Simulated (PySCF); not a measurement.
**Polarizability calculation of C$_{2}$H$_{4}$OSe**

C$_{2}$H$_{4}$OSe, SMILES O=CC[SeH], computed with HF/aug-cc-pVDZ, RHF (PySCF 2.14.0).

The geometry comes from this level: GFN2-xTB.

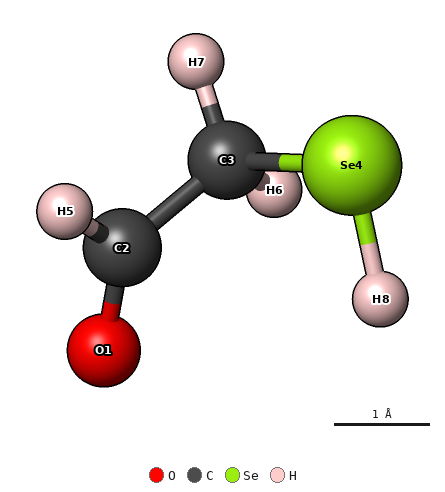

The input geometry (ball-and-stick view, seen at a tilt; atoms are numbered from 1 in the order of the input).

## Input file (job.py)
```python
# O=CC[SeH]
import numpy
from pyscf import gto, scf
from pyscf.prop.polarizability import rhf

mol = gto.M(
    atom='''
O   -1.293600   0.633620  -1.308750
C   -0.604580   0.789440  -0.340230
C    0.683750   0.078660  -0.091720
Se   0.298680  -1.246480   1.331860
H   -0.913330   1.447560   0.494570
H    1.054080  -0.446260  -0.972080
H    1.444980   0.736040   0.328260
H   -0.669970  -1.992570   0.558100
''',
    verbose=3,
    basis='aug-cc-pvdz',
    spin=0,
    max_memory=1860,
)

myscf = scf.RHF(mol)
myscf.conv_tol = 0.0001
myscf.kernel()

etot = myscf.e_tot
print('E(%s) = %.9f' % ('HF', etot))
pol = rhf.Polarizability(myscf)
alpha = pol.polarizability()
print('isotropic polarizability %.4f bohr^3' % (numpy.trace(alpha) / 3))
alpha_w = pol.polarizability_with_freq(freq=0.0774)
beta = pol.hyper_polarizability()
```

Machine: 1 thread of Arm Neoverse V2, 24 GiB of memory available, shared host.

Launch command:
```bash
OMP_NUM_THREADS=1 python job.py
```

## Log
```
converged SCF energy = -2552.74752363063
E(HF) = -2552.747523631
isotropic polarizability 54.1438 bohr^3
```

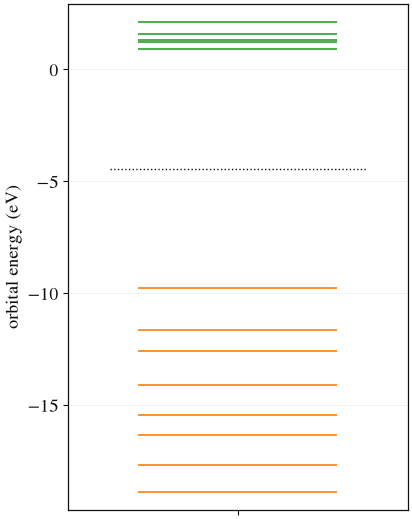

Orbital energies near the frontier; the dotted line parts filled from empty levels, and levels within 0.02 eV of each other stand side by side. Highest filled −9.78 eV, lowest empty 0.91 eV, 10.69 eV apart.

## Key numbers

```tsv
quantity	value
outcome	converged
total energy	−2552.747524 hartree
basis functions	141
HOMO	−9.78 eV
LUMO	0.91 eV
dipole moment	2.32 D
wall time	5.6 min
peak memory	0.49 GiB
```
